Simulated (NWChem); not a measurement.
# Run report: BN, energy and gradient calculation

The run: energy and gradient calculation of BN (boron nitride), multiplicity 3. Method and program: SVWN5/cc-pVTZ, UKS (NWChem 7.3.0).

The geometry comes from this level: PBE0-D4/def2-TZVP.

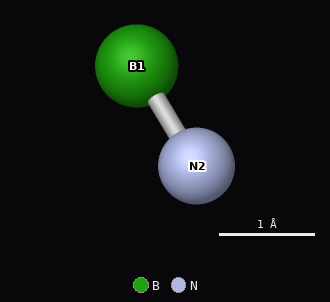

Figure 1. The structure as given in the input (ball-and-stick view, seen at an oblique angle; atoms are numbered from 1 in the order of the input). Bond lengths as drawn: B–N 1.32 Å.

The input
```python
from ase import Atoms
from ase.calculators.nwchem import NWChem

mol = Atoms(['B', 'N'], positions=[
    [-0.000000, -0.000000, -0.023520],
    [0.000000, 0.000000, 1.291950],
])

calc = NWChem(
    label='calc',
    theory='dft',
    memory='2200 mb',
    basis='cc-pVTZ',
    basispar='spherical bse',
    dft={'xc': 'slater vwn_5', 'mult': '3', 'grid': 'xfine', 'convergence': 'energy 1e-08', 'iterations': '100', 'mulliken': None},
)
mol.calc = calc

forces = mol.get_forces()
print("Total energy (eV):", round(mol.get_potential_energy(), 6))
print("forces (eV/A):")
for s, f in zip(mol.symbols, forces):
    print(f"{s:2s} {f[0]:10.5f} {f[1]:10.5f} {f[2]:10.5f}")
```

File calc.nwi
```
title "calc"

permanent_dir calc

scratch_dir calc

start calc

geometry units angstrom nocenter noautosym noautoz
  B  -0.0000000000000000e+00 -0.0000000000000000e+00 -2.3519999999999999e-02
  N  0.0000000000000000e+00 0.0000000000000000e+00 1.2919499999999999e+00
end

memory 2200 mb

basis spherical bse noprint
   * library cc-pVTZ
end

dft
  xc slater vwn_5
  mult 3
  grid xfine
  convergence energy 1e-08
  iterations 100
  mulliken
end

task dft gradient
```

Command:
```bash
export ASE_NWCHEM_COMMAND="nwchem PREFIX.nwi > PREFIX.nwo"
python run.py
```

Output
```
Total energy (eV): -2141.610089
forces (eV/A):
B     0.00000    0.00000   -0.53973
N    -0.00000   -0.00000    0.53973
```

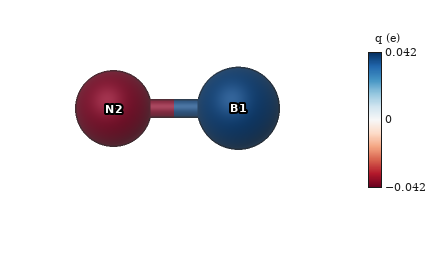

Figure 2. Mulliken charges, as the colour of each atom (ball-and-stick view, seen on its broad side; atoms are numbered from 1 in the order of the input). By element: B +0.04 and N −0.04 e.

Summary

| quantity | value |
| --- | --- |
| outcome | converged |
| total energy | −78.702720 hartree |
| basis functions | 60 |
| largest force | 0.540 eV/Å |
| ⟨S²⟩ | 2.002 |
| dipole moment | 1.74 D |
| hardware | 1 thread of Intel Xeon @ 2.90GHz (Ice Lake), 32 GiB of memory available, shared host |
| wall time | 20 s |
| peak memory | 0.12 GiB |
